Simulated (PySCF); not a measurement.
# WBr₆ (-2): ligand-field states

What do calculations give for the ligand-field states of WBr₆ (-2)?

Computed with PySCF 2.14.0 and routines of our own; the level stands in each step. Atoms count from 0.

## Step 1: The starting structure

7 atoms, charge -2, states of the metal's open shell are computed; geometry from: model geometry, bond lengths from ionic radii.

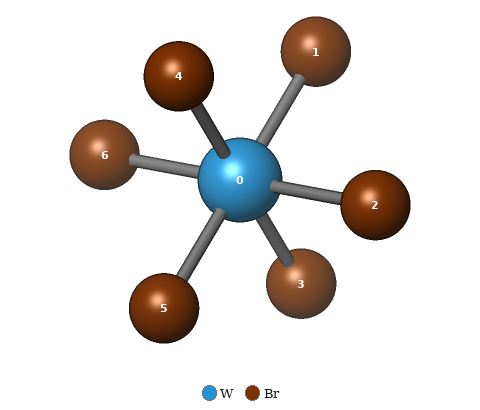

The starting geometry (tungsten blue, bromine brown); sticks join atoms by distance alone.

## Step 2: Ligand-field states: state-averaged CASSCF in water

What the job is given:

```
{"job": {"kind": "lf", "basis": {"metal": "x2c-TZVPall", "ligand": "x2c-SVPall"}, "nevpt": true, "solvent": "water"}, "charge": -2, "metal": "W", "open_shell": "d2"}
W      0.000000     0.000000     0.000000
Br     1.781909    -1.028786     1.454923
Br     0.000000     2.057571     1.454923
Br    -1.781909    -1.028786     1.454923
Br     1.781909     1.028786    -1.454923
Br    -1.781909     1.028786    -1.454923
Br    -0.000000    -2.057571    -1.454923
```

With the program's defaults for keys left out, this is: state-averaged CASSCF of the metal d shell, SC-NEVPT2 on the averaged canonical orbitals, state-interaction spin-orbit coupling.

The run is started by

```bash
$ OMP_NUM_THREADS=1 python lf_run.py task.json out
```

This one command runs all jobs of the session in turn.

What it wrote, cut to the lines that bear on the results:

```text
basis functions 273, electrons 286, active (2e, 5o)
stage 1: DIIS on the effective Fock matrix, level shift 0.30
cycle   1  E = -31762.0326253763  dE = -3.176e+04  max|g| = 1.549e+00
cycle   2  E = -31761.4476603864  dE =  5.850e-01  max|g| = 1.482e+00
cycle   3  E = -31763.5124757180  dE = -2.065e+00  max|g| = 9.255e-01
cycle   4  E = -31764.6611772230  dE = -1.149e+00  max|g| = 6.605e-02
cycle   5  E = -31764.6732885883  dE = -1.211e-02  max|g| = 7.201e-02
cycle   6  E = -31764.6796994901  dE = -6.411e-03  max|g| = 4.004e-02
cycle   7  E = -31764.6809442087  dE = -1.245e-03  max|g| = 3.617e-02
cycle   8  E = -31764.6820064733  dE = -1.062e-03  max|g| = 6.617e-03
cycle   9  E = -31764.6821157102  dE = -1.092e-04  max|g| = 4.175e-03
cycle  10  E = -31764.6821317904  dE = -1.608e-05  max|g| = 4.421e-03
[... 9 cycles left out ...]
cycle  20  E = -31764.6821597935  dE = -1.020e-08  max|g| = 1.093e-04
cycle  21  E = -31764.6821597990  dE = -5.530e-09  max|g| = 8.123e-05
cycle  22  E = -31764.6821598020  dE = -3.001e-09  max|g| = 6.055e-05
cycle  23  E = -31764.6821598037  dE = -1.663e-09  max|g| = 4.531e-05
cycle  24  E = -31764.6821598046  dE = -9.386e-10  max|g| = 3.393e-05
cycle  25  E = -31764.6821598051  dE = -4.984e-10  max|g| = 2.555e-05
cycle  26  E = -31764.6821598054  dE = -2.983e-10  max|g| = 1.928e-05
cycle  27  E = -31764.6821598056  dE = -1.673e-10  max|g| = 1.450e-05
cycle  28  E = -31764.6821598057  dE = -9.459e-11  max|g| = 1.078e-05
cycle  29  E = -31764.6821598057  dE = -5.821e-11  max|g| = 7.993e-06
converged average energy = -31764.6821598057

 mult deg   label        CASSCF/cm-1   NEVPT2/cm-1
   3   1   3F                  0.0           0.0
   3   2   3F                  6.5           7.1
   1   1   1D               8475.5        7133.3
   1   2   1D               8482.1        7140.3
   1   1   1G               8678.5        7419.0
   1   1   1G               8687.0        7427.0
   1   1   1A1g            20050.8       16668.0
   3   3   3T2g            24644.2       26929.1
   3   1   3P              31486.6       31637.8
   3   2   3P              31475.1       31640.4
   1   3   1T2g            32718.0       33194.0
   1   2   1G              35119.1       35292.5
   1   1   1G              35130.8       35293.3
   3   1   3A2g            50812.8       54213.1
   1   2   1Eg             59118.0       60373.0
   1   1   1A1g            68430.8       66644.2

spin-orbit levels / cm-1
      0.00  x1  3F 0.62 3F 0.31 1G 0.05
      4.08  x1  3F 0.94 1G 0.05
    184.41  x1  3F 0.47 3F 0.47 1D 0.04
    184.47  x1  3F 0.47 3F 0.47 1D 0.04
    187.58  x1  3F 0.94 1D 0.04
   3570.82  x1  3F 0.50 3F 0.50
   3570.95  x1  3F 0.50 3F 0.50
   3574.31  x1  3F 0.99
   4343.03  x1  3F 0.63 3F 0.31 1A1g 0.05
   9440.26  x1  1D 0.94 3F 0.05
   9446.72  x1  1D 0.94
   9446.77  x1  1D 0.94
   9934.46  x1  1G 0.94 3F 0.05
   9941.69  x1  1G 0.94 3F 0.03
  19315.33  x1  1A1g 0.91 3F 0.04
  28043.06  x1  3T2g 1.00
  28610.72  x1  3T2g 0.94
  28610.75  x1  3T2g 0.94
  28610.82  x1  3T2g 0.94
  29551.46  x1  3T2g 0.92 3P 0.05
  29553.24  x1  3T2g 0.92
  29553.38  x1  3T2g 0.92
  29610.37  x1  3T2g 0.89 3P 0.05
  29612.82  x1  3T2g 0.89 3P 0.08
  32494.88  x1  3P 0.63 3P 0.32 1A1g 0.04
  33189.52  x1  3P 0.46 3P 0.46 1G 0.05
  33189.71  x1  3P 0.46 3P 0.46 1G 0.05
  33191.82  x1  3P 0.92 1G 0.05
  33523.47  x1  1T2g 0.44 3P 0.28 3P 0.28
  33523.61  x1  1T2g 0.44 3P 0.28 3P 0.28
```

Wall time 4.3 min (1 thread of Arm Neoverse N1, shared host); peak memory 1.1 GiB.

Warnings kept with the result: strongly covalent, metal-shell active space is small for this complex; spin Hamiltonian not valid, low-lying orbital states.

In short:

```csv
quantity,value
spin-orbit constant ζ,2221 cm⁻¹
```

Powder susceptibility:

```csv
T (K),χT (cm³ K/mol),μ(eff)
2,0.002,0.12
5,0.004,0.18
10,0.008,0.26
20,0.017,0.36
30,0.025,0.45
50,0.042,0.58
75,0.062,0.70
100,0.080,0.80
150,0.108,0.93
200,0.128,1.01
250,0.145,1.08
300,0.159,1.13
```

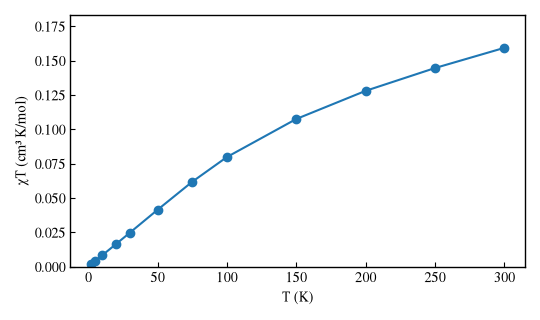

χT against temperature.

The fields below are evaluated on a grid from the run's orbitals.

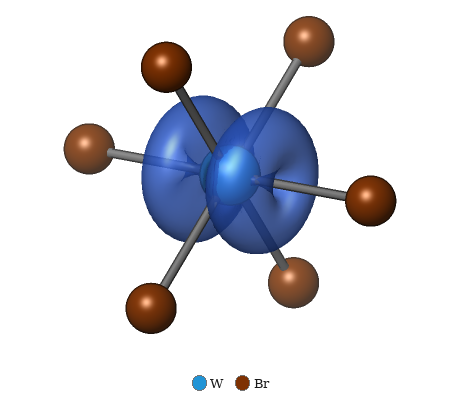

Spin density at ±0.08 e/Å³ (alpha excess blue, beta excess red).

In these pictures sticks join atoms by distance alone, so bonds to metals can be missing or extra.

## Step 3: Ligand-field states: state-averaged CASSCF (polar angle and twist at [50, 60]°) in water

What the job is given:

```
{"job": {"kind": "lf", "basis": {"metal": "x2c-TZVPall", "ligand": "x2c-SVPall"}, "nevpt": true, "solvent": "water", "reuse": true}, "charge": -2, "metal": "W", "open_shell": "d2"}
W      0.000000     0.000000     0.000000
Br     1.671803    -0.965216     1.619825
Br     0.000000     1.930432     1.619825
Br    -1.671803    -0.965216     1.619825
Br     1.671803     0.965216    -1.619825
Br    -1.671803     0.965216    -1.619825
Br    -0.000000    -1.930432    -1.619825
```

Level: state-averaged CASSCF of the metal d shell, SC-NEVPT2 on the averaged canonical orbitals, state-interaction spin-orbit coupling.

What it wrote:

```text
basis functions 273, electrons 286, active (2e, 5o)
start from the orbitals of the previous structure
stage 1: DIIS on the effective Fock matrix, level shift 0.30
cycle   1  E = -31761.4925128426  dE = -3.176e+04  max|g| = 1.145e+02
cycle   2  E = -31764.4868014200  dE = -2.994e+00  max|g| = 4.194e-01
cycle   3  E = -31764.6342110591  dE = -1.474e-01  max|g| = 1.038e-01
cycle   4  E = -31764.6531200497  dE = -1.891e-02  max|g| = 6.592e-02
cycle   5  E = -31764.6608274761  dE = -7.707e-03  max|g| = 3.467e-02
cycle   6  E = -31764.6624084243  dE = -1.581e-03  max|g| = 1.819e-02
cycle   7  E = -31764.6629057956  dE = -4.974e-04  max|g| = 1.060e-02
cycle   8  E = -31764.6631001107  dE = -1.943e-04  max|g| = 5.567e-03
cycle   9  E = -31764.6631593370  dE = -5.923e-05  max|g| = 3.050e-03
cycle  10  E = -31764.6631784593  dE = -1.912e-05  max|g| = 1.718e-03
cycle  11  E = -31764.6631839780  dE = -5.519e-06  max|g| = 9.603e-04
cycle  12  E = -31764.6631856481  dE = -1.670e-06  max|g| = 5.031e-04
cycle  13  E = -31764.6631861124  dE = -4.643e-07  max|g| = 2.522e-04
cycle  14  E = -31764.6631862826  dE = -1.702e-07  max|g| = 1.392e-04
cycle  15  E = -31764.6631863309  dE = -4.832e-08  max|g| = 7.945e-05
cycle  16  E = -31764.6631863481  dE = -1.712e-08  max|g| = 5.041e-05
cycle  17  E = -31764.6631863531  dE = -5.050e-09  max|g| = 3.965e-05
cycle  18  E = -31764.6631863555  dE = -2.350e-09  max|g| = 3.271e-05
cycle  19  E = -31764.6631863564  dE = -9.641e-10  max|g| = 2.769e-05
cycle  20  E = -31764.6631863570  dE = -5.712e-10  max|g| = 2.349e-05
cycle  21  E = -31764.6631863573  dE = -2.874e-10  max|g| = 2.000e-05
cycle  22  E = -31764.6631863574  dE = -1.637e-10  max|g| = 1.782e-05
cycle  23  E = -31764.6631863576  dE = -1.164e-10  max|g| = 1.590e-05
cycle  24  E = -31764.6631863576  dE = -7.640e-11  max|g| = 1.461e-05
cycle  25  E = -31764.6631863577  dE = -7.276e-11  max|g| = 1.277e-05
cycle  26  E = -31764.6631863578  dE = -5.821e-11  max|g| = 1.175e-05
cycle  27  E = -31764.6631863578  dE = -1.819e-11  max|g| = 1.102e-05
cycle  28  E = -31764.6631863578  dE = -2.910e-11  max|g| = 1.035e-05
cycle  29  E = -31764.6631863578  dE = -1.091e-11  max|g| = 1.030e-05
cycle  30  E = -31764.6631863578  dE =  0.000e+00  max|g| = 1.025e-05
cycle  31  E = -31764.6631863578  dE = -1.819e-11  max|g| = 1.000e-05
converged average energy = -31764.6631863578

 mult deg   label        CASSCF/cm-1   NEVPT2/cm-1
   3   2   3Eg                 0.4           0.4
   3   1   3A2g              214.1         153.2
   1   1   1A1g             7847.6        6573.8
   1   2   1Eg              8362.6        7165.8
   1   2   1Eg              9292.1        7821.6
   1   1   1A1g            20191.7       16765.3
   3   1   3A1g            24630.3       27112.7
   3   2   3Eg             25065.4       27384.2
   3   1   3A2g            30860.4       31411.9
   3   2   3Eg             32157.3       32275.7
   1   2   1Eg             32807.1       33404.5
   1   1   1A1g            33012.2       33628.7
   1   1   1A2g            35174.9       35487.3
   1   2   1Eg             35606.3       35764.6
   3   1   3A2g            51508.6       54972.8
   1   2   1Eg             59717.7       61062.3
   1   1   1A1g            68943.6       67249.1

spin-orbit levels / cm-1
      0.00  x1  3Eg 0.90 3A2g 0.04 1Eg 0.04
      0.09  x1  3Eg 0.90 3A2g 0.04 1Eg 0.04
    316.19  x1  3Eg 0.56 3A2g 0.39 1Eg 0.04
    316.69  x1  3Eg 0.55 3A2g 0.39 1Eg 0.04
    415.62  x1  3A2g 0.67 3Eg 0.26 1A1g 0.06
   3564.87  x1  3A2g 0.54 3Eg 0.45
   3565.30  x1  3A2g 0.54 3Eg 0.45
   3807.84  x1  3Eg 0.99
   4412.48  x1  3Eg 0.69 3A2g 0.25 1A1g 0.05
   9060.89  x1  1A1g 0.91 3A2g 0.06
   9551.86  x1  1Eg 0.92 3Eg 0.04
   9552.09  x1  1Eg 0.92 3Eg 0.04
  10292.85  x1  1Eg 0.91 3Eg 0.03
  10293.90  x1  1Eg 0.91 3Eg 0.03
  19448.42  x1  1A1g 0.91 3Eg 0.03
  28457.99  x1  3Eg 0.66 3A1g 0.34
  28885.94  x1  3A1g 0.68 3Eg 0.23 3A2g 0.05
  28885.98  x1  3A1g 0.68 3Eg 0.23 3A2g 0.05
  28988.20  x1  3Eg 0.96
  29735.21  x1  3A1g 0.61 3Eg 0.33 3Eg 0.03
  29736.62  x1  3Eg 0.69 3A1g 0.21 3A2g 0.05
  29736.93  x1  3Eg 0.69 3A1g 0.20 3A2g 0.05
  30340.71  x1  3Eg 0.92 3Eg 0.05
  30340.82  x1  3Eg 0.92 3Eg 0.05
  32780.13  x1  3A2g 0.58 3Eg 0.34 1A1g 0.03
  33468.26  x1  3Eg 0.46 3A2g 0.41 1Eg 0.06
  33468.85  x1  3Eg 0.46 3A2g 0.41 1Eg 0.06
  33802.70  x1  3Eg 0.93 1A2g 0.05
  33854.24  x1  3Eg 0.47 1A1g 0.35 3A2g 0.17
  34016.35  x1  1Eg 0.40 3Eg 0.32 3A2g 0.24
```

Wall time 4.5 min (1 thread of Arm Neoverse N1, shared host); peak memory 0.63 GiB.

Warnings kept with the result: strongly covalent, metal-shell active space is small for this complex.

In short:

```csv
quantity,value
spin-orbit constant ζ,2216 cm⁻¹
```

Powder susceptibility:

```csv
T (K),χT (cm³ K/mol),μ(eff)
2,0.037,0.55
20,0.045,0.60
100,0.081,0.81
300,0.154,1.11
```

## Step 4: Ligand-field states: state-averaged CASSCF (polar angle and twist at [59, 60]°) in water

What the job is given:

```
{"job": {"kind": "lf", "basis": {"metal": "x2c-TZVPall", "ligand": "x2c-SVPall"}, "nevpt": true, "solvent": "water", "reuse": true}, "charge": -2, "metal": "W", "open_shell": "d2"}
W      0.000000     0.000000     0.000000
Br     1.870668    -1.080031     1.297896
Br     0.000000     2.160062     1.297896
Br    -1.870668    -1.080031     1.297896
Br     1.870668     1.080031    -1.297896
Br    -1.870668     1.080031    -1.297896
Br    -0.000000    -2.160062    -1.297896
```

Method: state-averaged CASSCF of the metal d shell, SC-NEVPT2 on the averaged canonical orbitals, state-interaction spin-orbit coupling.

What it wrote:

```text
basis functions 273, electrons 286, active (2e, 5o)
start from the orbitals of the previous structure
stage 1: DIIS on the effective Fock matrix, level shift 0.30
cycle   1  E = -31756.4887666706  dE = -3.176e+04  max|g| = 2.177e+02
cycle   2  E = -31764.1688877572  dE = -7.680e+00  max|g| = 6.168e-01
cycle   3  E = -31764.5729574424  dE = -4.041e-01  max|g| = 1.693e-01
cycle   4  E = -31764.6215077450  dE = -4.855e-02  max|g| = 1.503e-01
cycle   5  E = -31764.6545857314  dE = -3.308e-02  max|g| = 7.127e-02
cycle   6  E = -31764.6649722430  dE = -1.039e-02  max|g| = 3.675e-02
cycle   7  E = -31764.6669132847  dE = -1.941e-03  max|g| = 2.035e-02
cycle   8  E = -31764.6677212717  dE = -8.080e-04  max|g| = 1.157e-02
cycle   9  E = -31764.6679589140  dE = -2.376e-04  max|g| = 6.388e-03
cycle  10  E = -31764.6680396525  dE = -8.074e-05  max|g| = 3.544e-03
...
cycle  32  E = -31764.6680765018  dE = -2.001e-10  max|g| = 3.776e-05
cycle  33  E = -31764.6680765020  dE = -2.474e-10  max|g| = 3.567e-05
cycle  34  E = -31764.6680765023  dE = -2.656e-10  max|g| = 3.339e-05
cycle  35  E = -31764.6680765025  dE = -2.037e-10  max|g| = 3.161e-05
cycle  36  E = -31764.6680765028  dE = -2.838e-10  max|g| = 2.816e-05
cycle  37  E = -31764.6680765029  dE = -1.673e-10  max|g| = 2.637e-05
cycle  38  E = -31764.6680765030  dE = -1.019e-10  max|g| = 2.495e-05
cycle  39  E = -31764.6680765031  dE = -1.091e-10  max|g| = 2.342e-05
cycle  40  E = -31764.6680765032  dE = -5.821e-11  max|g| = 2.286e-05
stage 2: quasi-Newton rotations from the point of smallest gradient
cycle  42  E = -31764.6680765038  dE = -6.003e-10  max|g| = 8.817e-06
converged average energy = -31764.6680765038

 mult deg   label        CASSCF/cm-1   NEVPT2/cm-1
   3   2   3Eg                 0.9           0.9
   3   1   3A2g             -115.0          51.5
   1   1   1G               7948.1        6788.7
   1   1   1G               7951.4        6792.8
   1   1   1A1g             8817.0        7424.0
   1   2   1Eg              8932.7        7669.3
   1   1   1A1g            20068.9       16738.1
   3   2   3Eg             24580.5       27024.9
   3   1   3A1g            25106.1       27463.6
   3   1   3P              31251.2       31640.7
   3   1   3P              31253.5       31643.8
   3   1   3A2g            32193.3       32393.5
   1   2   1Eg             32613.1       33265.1
   1   1   1A1g            32916.9       33499.4
   1   2   1Eg             35242.1       35527.7
   1   1   1A2g            35453.3       35751.2
   3   1   3A2g            51299.2       54792.6
   1   2   1Eg             59503.0       60888.1
   1   1   1A1g            68732.7       67079.6

spin-orbit levels / cm-1
      0.00  x1  3Eg 0.49 3A2g 0.45
      0.89  x1  3Eg 0.49 3A2g 0.45
     60.23  x1  3A2g 0.57 3Eg 0.38 1A1g 0.03
    321.19  x1  3Eg 0.91 1Eg 0.03
    321.40  x1  3Eg 0.91 1Eg 0.03 3A2g 0.03
   3347.47  x1  3Eg 0.99
   3686.78  x1  3Eg 0.51 3A2g 0.48
   3687.68  x1  3Eg 0.51 3A2g 0.48
   4357.26  x1  3Eg 0.55 3A2g 0.39 1A1g 0.05
   9165.45  x1  1G 0.93
   9169.37  x1  1G 0.93
   9704.98  x1  1A1g 0.94
  10164.11  x1  1Eg 0.93 3Eg 0.04
  10165.62  x1  1Eg 0.93 3Eg 0.04
  19382.03  x1  1A1g 0.91 3Eg 0.04
  28300.96  x1  3Eg 0.70 3A1g 0.30
  28741.68  x1  3Eg 0.64 3A1g 0.29
  28742.04  x1  3Eg 0.64 3A1g 0.29
  28834.06  x1  3Eg 0.93
  29362.98  x1  3Eg 0.90 3P 0.06
  29363.15  x1  3Eg 0.90 3P 0.06
  30081.44  x1  3A1g 0.64 3Eg 0.26 3P 0.03
  30156.00  x1  3A1g 0.65 3Eg 0.28
  30156.76  x1  3A1g 0.64 3Eg 0.28
  32701.62  x1  3P 0.40 3P 0.39 3A2g 0.15
  33245.47  x1  3P 0.45 3P 0.45 1A2g 0.05
  33450.36  x1  3A2g 0.41 3P 0.25 1Eg 0.22
  33451.01  x1  3A2g 0.41 3P 0.25 1Eg 0.22
  33778.02  x1  3P 0.60 1Eg 0.20 3P 0.12
  33779.52  x1  3P 0.60 1Eg 0.20 3P 0.12
```

It took 5.8 min on 1 thread of Arm Neoverse N1, shared host; peak memory 0.68 GiB.

Warnings kept with the result: strongly covalent, metal-shell active space is small for this complex.

Key values:

```csv
quantity,value
spin-orbit constant ζ,2217 cm⁻¹
```

Powder susceptibility:

```csv
T (K),χT (cm³ K/mol),μ(eff)
2,0.017,0.37
20,0.040,0.57
100,0.091,0.86
300,0.157,1.12
```

## Step 5: Ligand-field states: state-averaged CASSCF (polar angle and twist at [54.7356, 45]°) in water

What the job is given:

```
{"job": {"kind": "lf", "basis": {"metal": "x2c-TZVPall", "ligand": "x2c-SVPall"}, "nevpt": true, "solvent": "water", "reuse": true}, "charge": -2, "metal": "W", "open_shell": "d2"}
W      0.000000     0.000000     0.000000
Br     1.900948    -0.787398     1.454923
Br    -0.268567     2.039968     1.454923
Br    -1.632381    -1.252570     1.454923
Br     1.900948     0.787398    -1.454923
Br    -1.632381     1.252570    -1.454923
Br    -0.268567    -2.039968    -1.454923
```

Method: state-averaged CASSCF of the metal d shell, SC-NEVPT2 on the averaged canonical orbitals, state-interaction spin-orbit coupling.

What it wrote:

```text
basis functions 273, electrons 286, active (2e, 5o)
start from the orbitals of the previous structure
stage 1: DIIS on the effective Fock matrix, level shift 0.30
cycle   1  E = -31758.8793933913  dE = -3.176e+04  max|g| = 1.097e+02
cycle   2  E = -31764.2766850232  dE = -5.397e+00  max|g| = 4.562e-01
cycle   3  E = -31764.6060887591  dE = -3.294e-01  max|g| = 1.572e-01
cycle   4  E = -31764.6504653463  dE = -4.438e-02  max|g| = 8.932e-02
cycle   5  E = -31764.6678411498  dE = -1.738e-02  max|g| = 3.532e-02
cycle   6  E = -31764.6713977825  dE = -3.557e-03  max|g| = 1.939e-02
cycle   7  E = -31764.6725730330  dE = -1.175e-03  max|g| = 1.121e-02
cycle   8  E = -31764.6729602381  dE = -3.872e-04  max|g| = 6.342e-03
cycle   9  E = -31764.6730752845  dE = -1.150e-04  max|g| = 3.508e-03
cycle  10  E = -31764.6731106946  dE = -3.541e-05  max|g| = 2.164e-03
...
cycle  32  E = -31764.6731291646  dE = -8.076e-10  max|g| = 3.717e-05
cycle  33  E = -31764.6731291653  dE = -6.548e-10  max|g| = 3.196e-05
cycle  34  E = -31764.6731291657  dE = -4.693e-10  max|g| = 2.837e-05
cycle  35  E = -31764.6731291662  dE = -4.111e-10  max|g| = 2.442e-05
cycle  36  E = -31764.6731291665  dE = -3.056e-10  max|g| = 2.124e-05
cycle  37  E = -31764.6731291667  dE = -2.256e-10  max|g| = 1.812e-05
cycle  38  E = -31764.6731291669  dE = -1.819e-10  max|g| = 1.572e-05
cycle  39  E = -31764.6731291670  dE = -1.128e-10  max|g| = 1.353e-05
cycle  40  E = -31764.6731291671  dE = -9.459e-11  max|g| = 1.201e-05
stage 2: quasi-Newton rotations from the point of smallest gradient
cycle  42  E = -31764.6731291673  dE = -2.437e-10  max|g| = 5.194e-06
converged average energy = -31764.6731291673

 mult deg   label        CASSCF/cm-1   NEVPT2/cm-1
   3   1   3F                  0.0           0.0
   3   1   3F                  2.7           3.6
   3   1   3A2               998.5        1122.6
   1   1   1A1              8206.8        6767.3
   1   1   1G               8589.4        7271.1
   1   1   1G               8592.1        7273.9
   1   2   1E               9341.5        8176.3
   1   1   1A1             20159.4       16864.1
   3   2   3E              23874.6       26092.7
   3   1   3A1             24265.9       26552.9
   3   2   3E              30753.6       30855.2
   3   1   3A2             30741.2       30974.9
   1   2   1E              31885.3       32269.7
   1   1   1A1             32380.4       32819.8
   1   2   1E              34312.8       34450.1
   1   1   1A2             34736.8       34879.5
   3   1   3A2             49129.5       52463.1
   1   2   1E              57383.1       58566.1
   1   1   1A1             66700.2       64804.0

spin-orbit levels / cm-1
      0.00  x1  3F 0.48 3F 0.46 1E 0.04
      0.15  x1  3F 0.48 3F 0.46 1E 0.04
    433.73  x1  3F 0.61 3A2 0.30 1G 0.05
    435.63  x1  3F 0.61 3A2 0.31 1G 0.05
    766.11  x1  3A2 0.51 3F 0.21 3F 0.21
   3468.45  x1  3F 0.50 3F 0.50
   4027.68  x1  3A2 0.64 3F 0.35
   4028.94  x1  3A2 0.64 3F 0.35
   4609.55  x1  3A2 0.41 3F 0.26 3F 0.26
   8979.22  x1  1A1 0.92 3A2 0.04
   9543.22  x1  1G 0.91
   9545.48  x1  1G 0.91
  10405.84  x1  1E 0.93
  10406.24  x1  1E 0.93
  19340.99  x1  1A1 0.91
  27228.52  x1  3E 0.77 3A1 0.22
  27692.88  x1  3E 0.94
  27842.00  x1  3E 0.65 3A1 0.29
  27842.17  x1  3E 0.65 3A1 0.29
  28638.83  x1  3E 0.88 3A1 0.04 3E 0.04
  28639.61  x1  3E 0.88 3A1 0.04 3E 0.04
  28858.65  x1  3A1 0.58 3E 0.31 3A2 0.05
  28860.15  x1  3A1 0.58 3E 0.31 3A2 0.06
  28957.45  x1  3A1 0.72 3E 0.20 3E 0.04
  31645.73  x1  3E 0.68 3A2 0.26 1A1 0.04
  32252.40  x1  3E 0.93 1A2 0.04
  32343.23  x1  3E 0.62 3A2 0.26 1E 0.05
  32346.48  x1  3E 0.59 3A2 0.29 1E 0.05
  32618.68  x1  1E 0.43 3E 0.37 3A2 0.18
  32628.28  x1  1E 0.43 3E 0.28 3A2 0.27
```

Wall time 5.7 min (1 thread of Arm Neoverse N1, shared host); peak memory 0.67 GiB.

Warnings kept with the result: strongly covalent, metal-shell active space is small for this complex; spin Hamiltonian not valid, low-lying orbital states.

Key values:

```csv
quantity,value
spin-orbit constant ζ,2198 cm⁻¹
```

Powder susceptibility:

```csv
T (K),χT (cm³ K/mol),μ(eff)
2,0.071,0.75
20,0.079,0.79
100,0.114,0.96
300,0.185,1.22
```

(Continued in part 2 of 2.)
